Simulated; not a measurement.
# Geometry relaxation of C$_{18}$F (part 1 of 3)

System: C$_{18}$F (slab, 19 atoms in the cell).
Method: DFT PBE, scalar-relativistic, plane waves, PAW, PAW set soft_1, spin-polarised.

It belongs to a series of runs on one base structure; here: end point A relaxed. Figures and captions count atoms from 1; the log counts them from 0 in places.

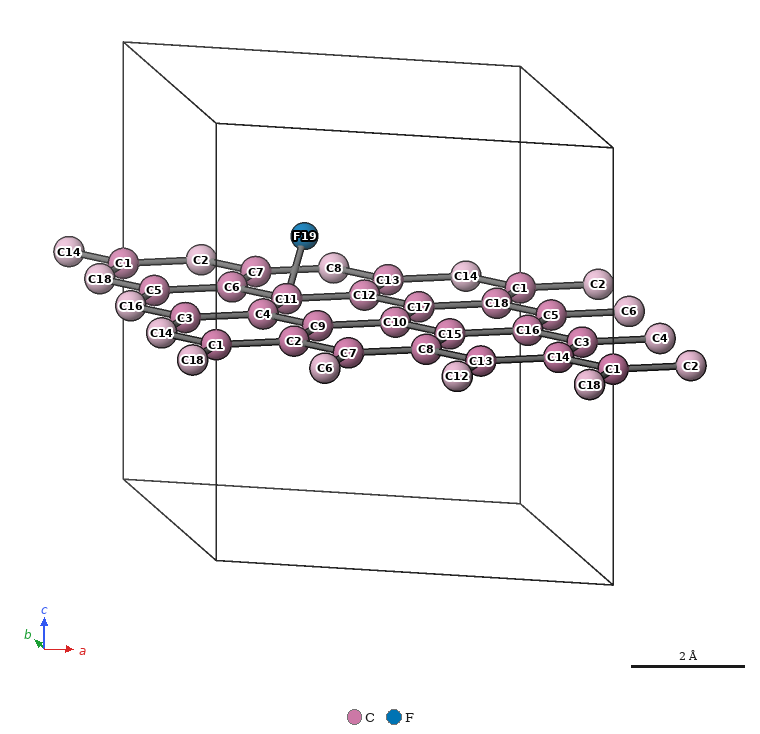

**Figure 1.** The structure as given in the input (ball-and-stick view of the cell of the calculation, with the vacuum cut short, seen slightly off an axis; neighbours outside the cell are drawn fainter; atoms are numbered from 1 in the order of the input).

## Key numbers

| quantity | value |
| --- | --- |
| outcome | converged |
| electrons treated | 79 |
| free energy | −5323.1589 eV |
| Fermi energy | −1.750 eV |
| net moment of the cell | 0.00 μB |
| integrated absolute moment | 0.00 μB |
| final volume | 568.78 Å³ |
| largest force (length of the vector) at the end | 0.001 eV/Å |
| hardware | 2 threads of Intel Xeon (Sapphire Rapids), 32 GiB of memory available, shared host |
| wall time | 83 s (CPU time 2.7 min) |
| peak memory | 0.97 GiB |

## Remarks

The program warns: some starting moments were not kept. The k-point mesh is coarse for a cell of this size, so the results may not be converged.

## Input
```yaml
crystal:
  lattice:
    - [7.398, 0.0, 0.0]
    - [-3.699, 6.406856, 0.0]
    - [0.0, 0.0, 12.0]
  atoms:
    - { symbol: C, position: [0.0, 0.0, 0.0833333] }
    - { symbol: C, position: [0.2222222, 0.1111111, 0.0833333] }
    - { symbol: C, position: [0.0, 0.3333333, 0.0833333] }
    - { symbol: C, position: [0.2222222, 0.4444444, 0.0833333] }
    - { symbol: C, position: [0.0, 0.6666667, 0.0833333] }
    - { symbol: C, position: [0.2222222, 0.7777778, 0.0833333] }
    - { symbol: C, position: [0.3333333, 0.0, 0.0833333] }
    - { symbol: C, position: [0.5555556, 0.1111111, 0.0833333] }
    - { symbol: C, position: [0.3333333, 0.3333333, 0.0833333] }
    - { symbol: C, position: [0.5555556, 0.4444444, 0.0833333] }
    - { symbol: C, position: [0.3333333, 0.6666667, 0.0833333] }
    - { symbol: C, position: [0.5555556, 0.7777778, 0.0833333] }
    - { symbol: C, position: [0.6666667, 0.0, 0.0833333] }
    - { symbol: C, position: [0.8888889, 0.1111111, 0.0833333] }
    - { symbol: C, position: [0.6666667, 0.3333333, 0.0833333] }
    - { symbol: C, position: [0.8888889, 0.4444444, 0.0833333] }
    - { symbol: C, position: [0.6666667, 0.6666667, 0.0833333] }
    - { symbol: C, position: [0.8888889, 0.7777778, 0.0833333] }
    - { symbol: F, position: [0.4133204, 0.8168184, 0.1625], spin: 1.0 }
magnetization:
  spin_polarized: true
basis:
  ecutwfc: 420.0
kpoints:
  mp_grid: { grid: [2, 2, 1] }
hamiltonian:
  xc: pbe
  pseudopotentials: { kind: paw, paw: { folder: soft_1 } }
scf:
  occupations: { method: fermi_dirac, width: 0.05 }
  lower_state_search: "off"
relax:
  f_tol: 0.03
  max_steps: 60
  adjacent_minimum: "off"
```

Launch command:
```bash
dft run input.yaml --threads 2 --pin off --max-ram 5120MiB --backend cpu --events-out ev --progress --plain --runs-dir out
```

## Output
```
Engine: dft, x86_64-unknown-linux-gnu
Pseudopotentials: kind: paw
Pseudopotential: C, paw, valence charge 4, recommended cutoff 420 eV (normal), [file]
Pseudopotential: F, paw, valence charge 7, recommended cutoff 420 eV (normal), [file]
Functional definition: PBE
  parameter kappa = 0.804
  parameter beta = 0.06672455060314922
  exchange = pbe_x(kappa = kappa, mu = beta*pi^2/3)
  correlation = pbe_c(beta = beta)
Crystal: 19 atoms, lattice volume = 568.775 Å³
Basis set: ecut = 420 eV, 11177 PW (Γ), exchange–correlation on 100×100×162 points (8 copies of the dense FFT grid, shifted against one another)
Bands: 59, of which v1, the nominal top of the filled ones, is band 40 counted from 1 (39 counted from 0)
Symmetry: 1 space group operations
Space group: P1 (ITA 1), of the structure as read, at distance tolerance 8.3e-5 Å
Magnetic group: BNS 1.1 (UNI 1), of the structure as read, at distance tolerance 8.3e-5 Å
k-points: 4
Non-local potential: C, projectors of the file, l = 0: 2, l = 1: 2, l = 2: 1
Non-local potential: F, projectors of the file, l = 0: 2, l = 1: 2, l = 2: 1
PAW form: soft (Blöchl's): semilocal exchange-correlation on the pseudo side does not see the compensation charge
PAW one-centre angular grid: C, 110 points (default); XC on 64 Gauss nodes
PAW one-centre angular grid: F, 110 points (default); XC on 64 Gauss nodes
Initial density: superposition of atomic densities (neutral atoms: chi_scale 0, normalization atom)
Starting moments: Σ|m| = 1 μB on 1 of 19 sites
Initial wavefunctions: pseudopotential atomic-orbital guess
Functional: x = pbe(κ = 0.804, μ = 0.2195149727645171), c = pbe(β = 0.06672455060314922)
SCF iter   1: F=—  HF=-5324.533044 eV  |F-HF|=—  |Δ(HF+E_count)|=         —  Δρ=3.76e-2 (↑3.76e-2 ↓3.71e-2)  dr2=2.69e1  dr2_m=8.02e-1  M=0.432 μB ∫|m|=0.524 μB  β_m=0.30  ethr=3.10e-3  ⟨swp⟩=9.5  Hψ=2770  notcnv=0  defer=52
preconditioner: auto → LDOS  [metal: Δε(μ)=0.033 eV  Ē_g=16.033 eV  σ=0.050 eV  W_gap=0.16  n_scr=72 (ndim 8)  ℏωp=13.7 eV  f_vac=0.644  D(μ)=3.96/eV (n_scr^D=22)]
spin=Collinear: LDOS preconditioning applied to the charge; magnetization (m = ρ↑ − ρ↓) channel mixes plain (no charge-response kernel on spin).
SCF iter   2: F=—  HF=-5318.011717 eV  |F-HF|=—  |Δ(HF+E_count)|=    6.52e0  Δρ=2.51e-2 (↑2.51e-2 ↓2.40e-2)  dr2=1.12e1  dr2_m=4.49e-1  M=0.506 μB ∫|m|=0.572 μB  β_m=0.30  ethr=3.10e-3  ⟨swp⟩=2.2  Hψ=910  notcnv=0  defer=104
SCF iter   3: F=—  HF=-5313.640630 eV  |F-HF|=—  |Δ(HF+E_count)|=    4.37e0  Δρ=1.14e-2 (↑1.14e-2 ↓7.19e-3)  dr2=6.62e-1  dr2_m=2.67e-1  M=0.484 μB ∫|m|=0.542 μB  β_m=0.30  ethr=3.10e-3  ⟨swp⟩=3.9  Hψ=955  notcnv=0  defer=102
SCF iter   4: F=—  HF=-5313.699900 eV  |F-HF|=—  |Δ(HF+E_count)|=   5.93e-2  Δρ=8.11e-3 (↑8.11e-3 ↓4.44e-3)  dr2=2.30e-1  dr2_m=1.50e-1  M=0.540 μB ∫|m|=0.590 μB  β_m=0.30  ethr=8.38e-4  ⟨swp⟩=6.2  Hψ=903  notcnv=0  defer=90
SCF iter   5: F=—  HF=-5313.750606 eV  |F-HF|=—  |Δ(HF+E_count)|=   5.07e-2  Δρ=5.94e-3 (↑5.94e-3 ↓3.15e-3)  dr2=1.18e-1  dr2_m=8.50e-2  M=0.591 μB ∫|m|=0.636 μB  β_m=0.30  ethr=2.91e-4  ⟨swp⟩=2.5  Hψ=608  notcnv=0  defer=90
SCF iter   6: F=—  HF=-5313.770270 eV  |F-HF|=—  |Δ(HF+E_count)|=   1.97e-2  Δρ=4.24e-3 (↑4.24e-3 ↓2.42e-3)  dr2=4.05e-2  dr2_m=4.99e-2  M=0.612 μB ∫|m|=0.659 μB  β_m=0.30  ethr=1.50e-4  ⟨swp⟩=4.2  Hψ=688  notcnv=0  defer=90
SCF iter   7: F=—  HF=-5313.781993 eV  |F-HF|=—  |Δ(HF+E_count)|=   1.17e-2  Δρ=2.90e-3 (↑2.90e-3 ↓2.05e-3)  dr2=1.19e-2  dr2_m=2.93e-2  M=0.630 μB ∫|m|=0.680 μB  β_m=0.30  ethr=5.12e-5  ⟨swp⟩=4.5  Hψ=711  notcnv=0  defer=90
Mixer restart at iter 7: flushing history
spin-set hold released at iteration 7 (site moments contracting): the magnetisation degrees of freedom join the quasi-Newton model from the next iteration; the mixer history was flushed
SCF iter   8: F=—  HF=-5313.788316 eV  |F-HF|=—  |Δ(HF+E_count)|=   6.32e-3  Δρ=2.27e-3 (↑2.27e-3 ↓1.53e-3)  dr2=8.48e-3  dr2_m=1.69e-2  M=0.650 μB ∫|m|=0.703 μB  β_m=0.65  ethr=1.51e-5  ⟨swp⟩=1.0  Hψ=490  notcnv=0  defer=90
SCF iter   9: F=—  HF=-5313.800358 eV  |F-HF|=—  |Δ(HF+E_count)|=   1.20e-2  Δρ=4.16e-4 (↑3.62e-4 ↓4.16e-4)  dr2=1.73e-3  dr2_m=2.57e-4  M=0.719 μB ∫|m|=0.796 μB  β_m=0.82  ethr=1.07e-5  ⟨swp⟩=3.5  Hψ=785  notcnv=0  defer=90
SCF iter  10: F=—  HF=-5313.801555 eV  |F-HF|=—  |Δ(HF+E_count)|=   1.20e-3  Δρ=2.28e-4 (↑2.01e-4 ↓2.28e-4)  dr2=6.58e-4  dr2_m=5.45e-5  M=0.734 μB ∫|m|=0.829 μB  β_m=0.79  ethr=2.19e-6  ⟨swp⟩=2.0  Hψ=772  notcnv=0  defer=90
SCF iter  11: F=—  HF=-5313.801888 eV  |F-HF|=—  |Δ(HF+E_count)|=   3.33e-4  Δρ=1.32e-4 (↑8.03e-5 ↓1.32e-4)  dr2=1.66e-4  dr2_m=1.69e-5  M=0.736 μB ∫|m|=0.844 μB  β_m=0.79  ethr=8.33e-7  ⟨swp⟩=2.4  Hψ=728  notcnv=0  defer=90
SCF iter  12: F=—  HF=-5313.802067 eV  |F-HF|=—  |Δ(HF+E_count)|=   1.79e-4  Δρ=4.94e-5 (↑4.24e-5 ↓4.94e-5)  dr2=1.30e-5  dr2_m=7.18e-6  M=0.733 μB ∫|m|=0.852 μB  β_m=0.89  ethr=2.10e-7  ⟨swp⟩=2.1  Hψ=755  notcnv=0  defer=90
iter 13 did not close the SCF: its close was put off for a magnetic moment that had not settled (scf_convergence_deferred on its scf_iter line)
SCF iter  13: F=-5313.802134 eV  HF=-5313.802126 eV  |F-HF|=7.54e-6  |Δ(HF+E_count)|=   5.95e-5  Δρ=3.04e-5 (↑3.04e-5 ↓2.20e-5)  dr2=2.48e-6  dr2_m=3.09e-6  M=0.726 μB ∫|m|=0.852 μB  β_m=0.95  ethr=1.64e-8  ⟨swp⟩=4.0  Hψ=1359  notcnv=0
iter 14 did not close the SCF: its close was put off for a magnetic moment that had not settled (scf_convergence_deferred on its scf_iter line)
SCF iter  14: F=-5313.802140 eV  HF=-5313.802138 eV  |F-HF|=1.71e-6  |Δ(HF+E_count)|=   1.22e-5  Δρ=1.61e-5 (↑1.61e-5 ↓1.60e-5)  dr2=1.04e-6  dr2_m=1.13e-6  M=0.721 μB ∫|m|=0.851 μB  β_m=0.97  ethr=3.14e-9  ⟨swp⟩=1.0  Hψ=1416  notcnv=0
iter 15 did not close the SCF: its close was put off for a magnetic moment that had not settled (scf_convergence_deferred on its scf_iter line)
SCF iter  15: F=-5313.802143 eV  HF=-5313.802142 eV  |F-HF|=1.62e-6  |Δ(HF+E_count)|=   3.21e-6  Δρ=1.05e-5 (↑1.01e-5 ↓1.05e-5)  dr2=5.96e-7  dr2_m=4.36e-7  M=0.717 μB ∫|m|=0.852 μB  β_m=0.99  ethr=1.32e-9  ⟨swp⟩=1.0  Hψ=1483  notcnv=0
iter 16 did not close the SCF: its close was put off for a magnetic moment that had not settled (scf_convergence_deferred on its scf_iter line)
SCF iter  16: F=-5313.802144 eV  HF=-5313.802143 eV  |F-HF|=1.19e-6  |Δ(HF+E_count)|=   1.59e-6  Δρ=7.15e-6 (↑6.51e-6 ↓7.15e-6)  dr2=3.75e-7  dr2_m=1.80e-7  M=0.716 μB ∫|m|=0.853 μB  β_m=0.99  ethr=7.54e-10  ⟨swp⟩=1.0  Hψ=1284  notcnv=0
iter 17 did not close the SCF: its close was put off for a magnetic moment that had not settled (scf_convergence_deferred on its scf_iter line)
SCF iter  17: F=-5313.802145 eV  HF=-5313.802144 eV  |F-HF|=8.12e-7  |Δ(HF+E_count)|=   1.03e-6  Δρ=4.41e-6 (↑3.63e-6 ↓4.41e-6)  dr2=1.84e-7  dr2_m=4.99e-8  M=0.715 μB ∫|m|=0.855 μB  β_m=1.00  ethr=4.75e-10  ⟨swp⟩=1.0  Hψ=1464  notcnv=0
SCF iter  18: F=-5313.802145 eV  HF=-5313.802145 eV  |F-HF|=3.79e-7  |Δ(HF+E_count)|=   6.71e-7  Δρ=2.45e-6 (↑1.48e-6 ↓2.45e-6)  dr2=4.82e-8  dr2_m=8.87e-9  M=0.714 μB ∫|m|=0.856 μB  ethr=2.33e-10  ⟨swp⟩=1.0  Hψ=1198  notcnv=0
SCF 1 converged in 18 iterations: F = -5313.802145 eV  dr2 = 4.82e-8
  greatest PAW one-centre occupation: 0.956 electrons in one spin orbital (limit 2), on the F atom at site 18 (counted from 0), in its partial waves of l = 0
relax step   1: F+E_penalty+E_count = -5313.80214538 eV  Δ(F+E_penalty+E_count) = +0.000e0 eV  max|allowed force component| = 2.182e1 eV/Å  Δτ_max = 0.0000 Å  (18 SCF iters, dr2 threshold 2.25e-5 eV, accepted)
Initial density: handed on by an earlier stage of this run
Starting moments: Σ|m| = 1 μB on 1 of 19 sites; this step starts from the density that it was given
Initial wavefunctions: those handed on with the density
iter 1 solved again at ethr=9.50e-4 eV; its pass at ethr=3.10e-3 eV (dr2=7.50e-1 eV) is discarded
[...]
preconditioner: auto → LDOS  [metal: Δε(μ)=0.023 eV  Ē_g=14.411 eV  σ=0.050 eV  W_gap=0.12  n_scr=72 (ndim 8)  ℏωp=13.7 eV  f_vac=0.677  D(μ)=3.75/eV (n_scr^D=10)]
spin=Collinear: LDOS preconditioning applied to the charge; magnetization (m = ρ↑ − ρ↓) channel mixes plain (no charge-response kernel on spin).
  greatest PAW one-centre occupation: 0.948 electrons in one spin orbital (limit 2), on the F atom at site 18 (counted from 0), in its partial waves of l = 0
relax step   2: F+E_penalty+E_count = -5317.99344749 eV  Δ(F+E_penalty+E_count) = -4.191e0 eV  max|allowed force component| = 1.393e1 eV/Å  Δτ_max = 0.1948 Å  (13 SCF iters, dr2 threshold 1.00e-4 eV, accepted)
preconditioner: auto → Resta (q_TF=auto, 1.963 Å⁻¹)  ε∞=1.9  [insulator: Δε(μ)=0.343 eV  Ē_g=14.212 eV  σ=0.050 eV  W_gap=0.93  n_scr=72 (ndim 8)  ℏωp=13.7 eV  f_vac=0.674  D(μ)=0.51/eV (n_scr^D=0)  ε∞_Penn≈1.9  vacuum switching on, ρ_ref=1.5e-2 e/Å³]
spin=Collinear: Resta preconditioning applied to the charge; magnetization (m = ρ↑ − ρ↓) channel mixes plain (no charge-response kernel on spin).
preconditioner: auto → LDOS  [metal: Δε(μ)=0.107 eV  Ē_g=14.223 eV  σ=0.050 eV  W_gap=0.47  n_scr=72 (ndim 8)  ℏωp=13.7 eV  f_vac=0.673  D(μ)=3.69/eV (n_scr^D=10)]
spin=Collinear: LDOS preconditioning applied to the charge; magnetization (m = ρ↑ − ρ↓) channel mixes plain (no charge-response kernel on spin).
WARN: the starting moments were not kept: the SCF closed with an absolute magnetisation of 9.9e-4 μB, where they sum to 1 μB in size (1 site). That is at most 0.1 of that sum. Measured as dr2_m measures the in/out step, that magnetisation stands 6.1e-8 eV from none, at or under the dr2_threshold of 1.0e-4 eV: it is no larger than a step whose dr2_m would equal this threshold. The system may hold no moment; this SCF shows only that its start led to no more than that. This SCF took its magnetisation from the state that an earlier stage of the run handed on, and the starting moments (crystal.atoms[].spin, magnetization.per_species, magnetization.initial_magnetization, or on a non-collinear deck that types none of these the spinor_matrix: blocks that start its atoms; where the total moment is fixed, keep their sum and leave initial_magnetization as it is) reach it only through that state. Under a hybrid functional, moments that its semilocal warm-up loses can be held through it (magnetization.spin_locking: {lock_spins: true, release_at_the_exchange_loop: true}, refused in a deck that types no crystal.atoms[].spin or magnetization.per_species, and beside md: or magnetic_configurations:, beside output.atomic_orbital_hamiltonian at one k-point under exchange of full range, and beside output.current_voltage). To try another start, change the starting moments or, where the run itself opened from a saved state (the deck's checkpoint.read, a session's seed or a resume), run it without that state.
  greatest PAW one-centre occupation: 0.942 electrons in one spin orbital (limit 2), on the F atom at site 18 (counted from 0), in its partial waves of l = 0
relax step   3: F+E_penalty+E_count = -5320.52386984 eV  Δ(F+E_penalty+E_count) = -2.530e0 eV  max|allowed force component| = 7.867e0 eV/Å  Δτ_max = 0.1948 Å  (10 SCF iters, dr2 threshold 1.00e-4 eV, accepted)
preconditioner: auto → Resta (q_TF=auto, 1.963 Å⁻¹)  ε∞=1.9  [insulator: Δε(μ)=0.564 eV  Ē_g=14.499 eV  σ=0.050 eV  W_gap=0.99  n_scr=72 (ndim 8)  ℏωp=13.8 eV  f_vac=0.670  D(μ)=0.08/eV (n_scr^D=0)  ε∞_Penn≈1.9  vacuum switching on, ρ_ref=1.5e-2 e/Å³]
spin=Collinear: Resta preconditioning applied to the charge; magnetization (m = ρ↑ − ρ↓) channel mixes plain (no charge-response kernel on spin).
the starting moments were not kept: the SCF closed with an absolute magnetisation of 2.3e-4 μB, where they sum to 1 μB in size (1 site). That is at most 0.1 of that sum. Measured as dr2_m measures the in/out step, that magnetisation stands 8.2e-9 eV from none, at or under the dr2_threshold of 1.0e-4 eV: it is no larger than a step whose dr2_m would equal this threshold.
  greatest PAW one-centre occupation: 0.938 electrons in one spin orbital (limit 2), on the F atom at site 18 (counted from 0), in its partial waves of l = 0
```
